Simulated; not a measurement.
**Frequency calculation of C5H12O2**

C5H12O2 (diethoxymethane), computed with HF/3-21G, RHF.

The geometry was optimised with HF/3-21G. Figures and captions count atoms from 1; the log counts them from 0 in places.

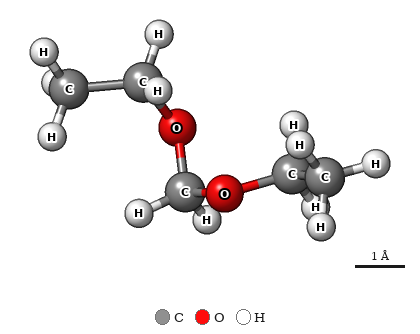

Fig. 1: The input geometry (ball-and-stick view, seen at a tilt).

**Summary**

```csv
quantity,value
outcome,converged
total energy,−344.122292 hartree
basis functions,87
largest force,0.001 eV/Å
zero-point energy,0.183031 hartree
dipole moment,0.36 D
"wavenumbers, lowest and highest",49 and 3298 cm⁻¹
hardware,"4 threads of Arm Neoverse V1, 24 GiB of memory available, shared host"
wall time,56 s (CPU time 3.4 min)
peak memory,0.2 GiB
```

**Input**
```yaml
basis:
  gaussian:
    orbitals: 3-21G.json
crystal:
  periodic: [false, false, false]
  atoms:
    - symbol: C
      position_ang: [-2.869446, 0.284432, -0.809272]
    - symbol: C
      position_ang: [-1.505852, -0.406583, -0.873327]
    - symbol: O
      position_ang: [-1.070944, -0.820005, 0.445968]
    - symbol: C
      position_ang: [-0.424597, 0.179464, 1.215340]
    - symbol: O
      position_ang: [0.793185, 0.603412, 0.631692]
    - symbol: C
      position_ang: [1.825442, -0.406454, 0.551073]
    - symbol: C
      position_ang: [3.020264, 0.245095, -0.135185]
    - symbol: H
      position_ang: [-2.814477, 1.212965, -0.253658]
    - symbol: H
      position_ang: [-3.585413, -0.365866, -0.323342]
    - symbol: H
      position_ang: [-3.221501, 0.510733, -1.809298]
    - symbol: H
      position_ang: [-0.760234, 0.242080, -1.312029]
    - symbol: H
      position_ang: [-1.569695, -1.314176, -1.454270]
    - symbol: H
      position_ang: [-0.262007, -0.266872, 2.185854]
    - symbol: H
      position_ang: [-1.025030, 1.071293, 1.307137]
    - symbol: H
      position_ang: [2.085993, -0.740405, 1.550632]
    - symbol: H
      position_ang: [1.462603, -1.257536, -0.007280]
    - symbol: H
      position_ang: [2.733382, 0.582499, -1.122699]
    - symbol: H
      position_ang: [3.347223, 1.102823, 0.437698]
    - symbol: H
      position_ang: [3.841095, -0.456870, -0.225026]
hamiltonian:
  xc: hf
phonons:
  temperatures:
    t_min: 298.15
    t_max: 298.15
    t_step: 1
```

Launch command:
```bash
dft run job.yaml --threads 4 --pin off --max-ram 12180MiB --events-out events.jsonl --progress --plain --runs-dir runs
```

**What the program printed**
```
Functional definition: HF
  name "HF"
  exchange = exact_x
  correlation = 0
1129 factors; integrals over basis functions are off by at most 5.3e-4 eV
mean field evaluation 1: about -9360.8155 eV, gradient 3.4e1 eV
mean field evaluation 2: about -9361.2912 eV, gradient 3.4e1 eV
mean field evaluation 4: about -9364.0099 eV, gradient 3.7e0 eV
mean field evaluation 8: about -9364.0446 eV, gradient 9.9e-5 eV
mean field -9364.04459800 eV, -344.1222917991 hartree, gradient 2.0e-5 eV, S^2 0.000000; 0 other end points of the search recorded, 0 dependent functions left out
the calculation of the forces begins
reference -9364.04459800 eV, -344.1222917991 hartree; 29, 29 occupied and 58, 58 virtual orbitals, 1129 factors
these checks for a lower state are left out or cut short: stability, starts, cluster_reference, orbital_swaps, neighbouring_geometries, increment
1129 factors; integrals over basis functions are off by at most 5.3e-4 eV
mean field evaluation 16: about -9364.0444 eV, gradient 1.1e-2 eV
mean field -9364.04443671 eV, -344.1222858719 hartree, gradient 3.2e-6 eV, S^2 0.000000; 0 other end points of the search recorded, 0 dependent functions left out
[... from here on the field's lines of each further geometry are left out, up to the last ...]
the calculation of the forces begins
reference -9364.04457977 eV, -344.1222911290 hartree; 29, 29 occupied and 58, 58 virtual orbitals, 1129 factors
these checks for a lower state are left out or cut short: stability, starts, cluster_reference, orbital_swaps, neighbouring_geometries, increment
1129 factors; integrals over basis functions are off by at most 5.2e-4 eV
mean field -9364.04457966 eV, -344.1222911250 hartree, gradient 3.2e-6 eV, S^2 0.000000; 0 other end points of the search recorded, 0 dependent functions left out
the calculation of the forces begins
reference -9364.04457966 eV, -344.1222911250 hartree; 29, 29 occupied and 58, 58 virtual orbitals, 1129 factors
Total energy: -9364.04459800 eV, -344.1222917991 hartree
Atom 0 at    -2.869446     0.284432    -0.809272 Å, force     0.000287     0.000319     0.000505 eV/Å
Atom 1 at    -1.505852    -0.406583    -0.873327 Å, force    -0.000305    -0.000563    -0.000167 eV/Å
Atom 2 at    -1.070944    -0.820005     0.445968 Å, force    -0.000736    -0.000226    -0.000812 eV/Å
Atom 3 at    -0.424597     0.179464     1.215340 Å, force     0.000190     0.000545    -0.000127 eV/Å
Atom 4 at     0.793185     0.603412     0.631692 Å, force    -0.000372     0.000472     0.000033 eV/Å
Atom 5 at     1.825442    -0.406454     0.551073 Å, force    -0.000024     0.000052    -0.000233 eV/Å
Atom 6 at     3.020264     0.245095    -0.135185 Å, force    -0.000122    -0.000343     0.000197 eV/Å
Atom 7 at    -2.814477     1.212965    -0.253658 Å, force    -0.000288     0.000280     0.000228 eV/Å
Atom 8 at    -3.585413    -0.365866    -0.323342 Å, force    -0.000133    -0.000159     0.000148 eV/Å
Atom 9 at    -3.221501     0.510733    -1.809298 Å, force     0.000152    -0.000016    -0.000143 eV/Å
Atom 10 at    -0.760234     0.242080    -1.312029 Å, force     0.000303     0.000121     0.000214 eV/Å
Atom 11 at    -1.569695    -1.314176    -1.454270 Å, force     0.000512    -0.000296    -0.000044 eV/Å
Atom 12 at    -0.262007    -0.266872     2.185854 Å, force     0.000039    -0.000048     0.000133 eV/Å
Atom 13 at    -1.025030     1.071293     1.307137 Å, force    -0.000105     0.000022     0.000055 eV/Å
Atom 14 at     2.085993    -0.740405     1.550632 Å, force     0.000366    -0.000183     0.000176 eV/Å
Atom 15 at     1.462603    -1.257536    -0.007280 Å, force     0.000026    -0.000024    -0.000026 eV/Å
Atom 16 at     2.733382     0.582499    -1.122699 Å, force    -0.000063    -0.000010    -0.000189 eV/Å
Atom 17 at     3.347223     1.102823     0.437698 Å, force     0.000094     0.000057     0.000033 eV/Å
Atom 18 at     3.841095    -0.456870    -0.225026 Å, force     0.000176    -0.000000     0.000017 eV/Å
Dipole moment:     0.023997    -0.000907    -0.071780 e Å
Vibrations: 48.63 60.73 98.08 169.03 222.57 250.33 289.45 321.55 443.43 474.17 666.15 888.79 903.84 907.79 916.06 1040.49 1066.77 1156.71 1202.06 1216.06 1238.55 1279.77 1292.52 1326.77 1423.25 1434.57 1457.42 1519.18 1537.78 1569.36 1572.92 1582.09 1656.95 1661.78 1671.82 1673.69 1684.46 1693.57 1709.15 3190.47 3206.17 3211.37 3229.63 3240.58 3258.31 3259.72 3273.07 3273.46 3283.13 3289.41 3297.74 cm⁻¹, zero-point energy 4.980527 eV
```

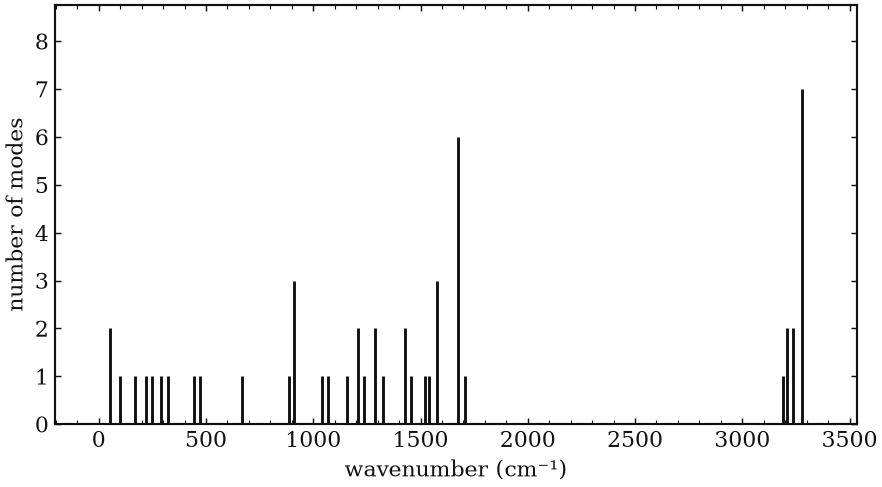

Fig. 2: Harmonic vibrational wavenumbers from the force constants; neighbouring modes closer than 15 cm⁻¹ are counted in one stick. 51 modes from 49 to 3298 cm⁻¹, none imaginary.

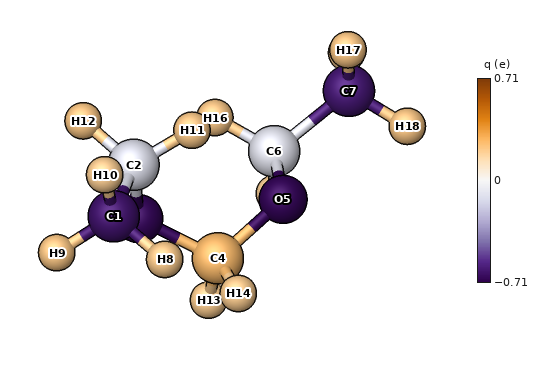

Fig. 3: Mulliken charges, as the colour of each atom (ball-and-stick view, seen at a tilt; atoms are numbered from 1 in the order of the input). By element: C −0.62 to +0.26, O −0.67 and H +0.19 to +0.22 e.
